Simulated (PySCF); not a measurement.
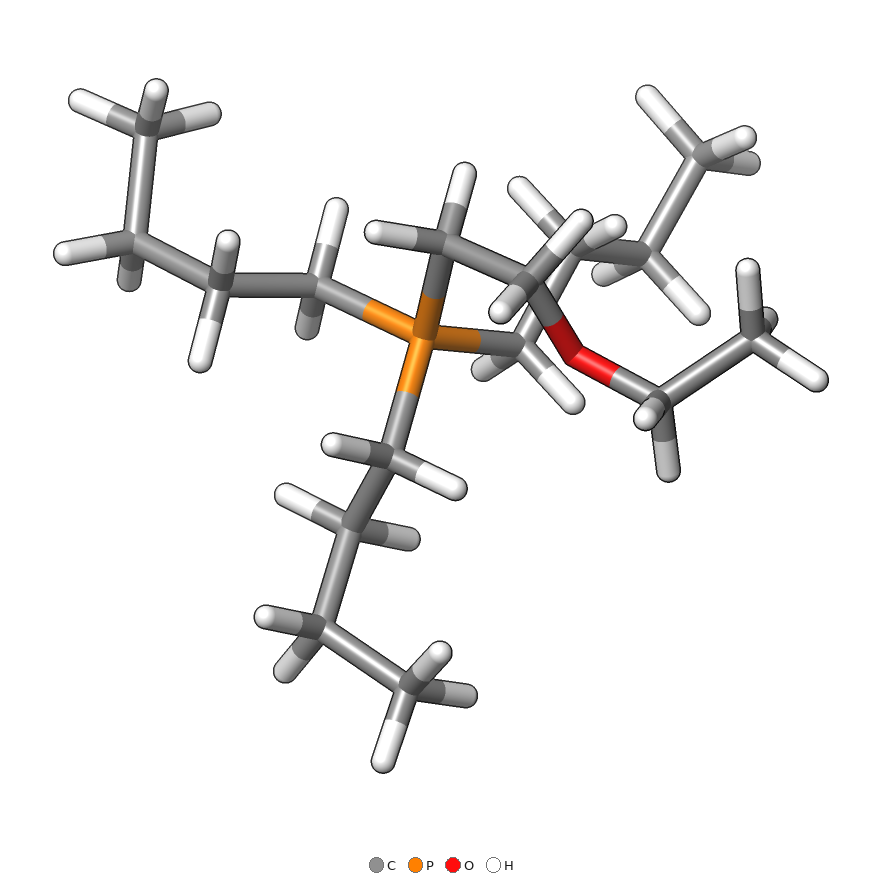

The species has charge +1 and is a spin singlet. The computed structure is the end point of a GFN2-xTB optimisation. No frequency run is at hand to confirm it as a minimum. Properties computed with KT3/pcSseg-1, gas phase (PySCF 2.14.0).

> Give the HOMO energy (Kohn–Sham orbital) at this level.

−9.81 eV.

> What is the HOMO–LUMO gap?

6.26 eV.

The geometry is semi-empirical. Around P such bond lengths and angles can be off by a tenth of an ångström or more and by several degrees, and values that hang on the shape move with them.

The KT3/pcSseg-1 NMR shielding run behind this (54 atoms in its input) took 85 s on one thread of Arm Neoverse V1, with a peak memory of 0.67 GiB. The host was shared with other jobs.
